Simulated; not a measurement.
# States layer by layer in Br/Au(111)

The density of states of Br/Au(111), projected onto the atoms of each layer (PBE, 6 × 6 k-points in the plane). Symbols along the top name the layers, the dashed line is the Fermi level. The brightest or darkest 1 % of values share one colour.

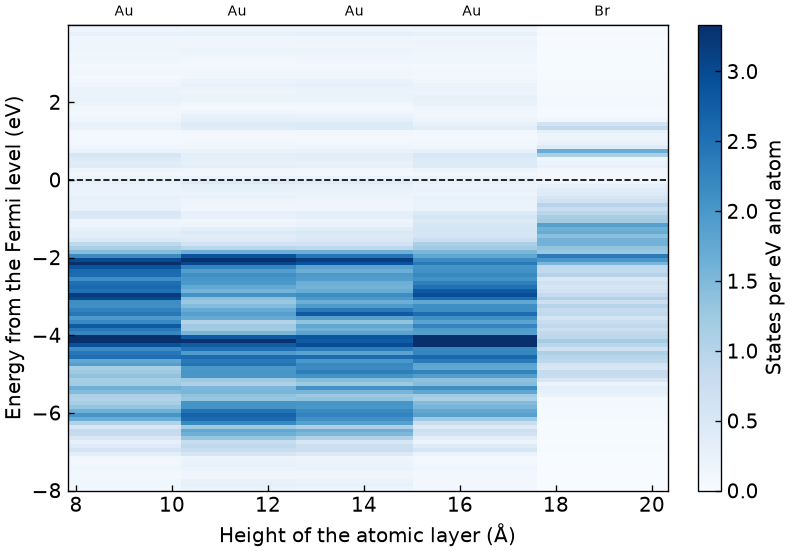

The filled Br states in this window gather around −1.7 eV: 43 % of them lie within 0.75 eV of it. Within 1 eV of the Fermi level the Br layer at 19.0 Å has the most states, 0.54 per eV and atom, and the Au layers at 11.4 and 13.8 Å the fewest, 0.23. There is one Br atom to 14.4 Å² of surface. Br sits on the upper face alone, in fcc hollows; whether it would rather sit elsewhere isn't told here. The lower face is bare. Spin–orbit coupling is left out.

Values given without a source come from calculations.

The run (relaxation of atoms and DOS, PBE, Au8Br, 18 atoms, k-mesh 6×6×1, cutoff 420 eV) took 16 min on 4 threads of Arm Neoverse V1, shared host.
